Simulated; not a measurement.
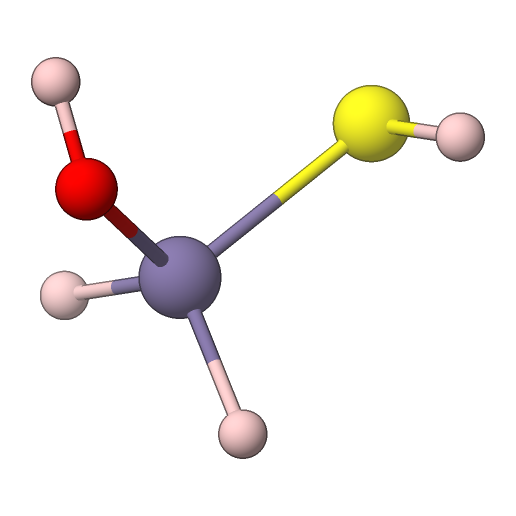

The picture shows a molecular structure as a ball-and-stick model. Every bond is drawn as one stick, whatever its order. Colours: germanium purple, oxygen red, sulfur yellow, hydrogen pink.

The geometry was computed by an optimisation with PBE0-D4/def2-TZVP.

Question: Which formula does it have?

Answer: GeH4OS, 7 atoms: 1 germanium, 4 hydrogen, 1 oxygen and 1 sulfur.

Question: How many bonds of each kind are drawn?

Answer: 2 Ge–H, 1 Ge–O, 1 S–H, 1 Ge–S, 1 O–H. Sticks follow a distance rule.

Question: Which point group does it belong to?

Answer: C1.

Cost: the PBE0-D4/def2-TZVP run behind this (7 atoms in its input) took 28 s (wall time) on 2 threads of Intel Xeon Platinum 8488C. The host was shared, so the time is rough. The program was a development build.
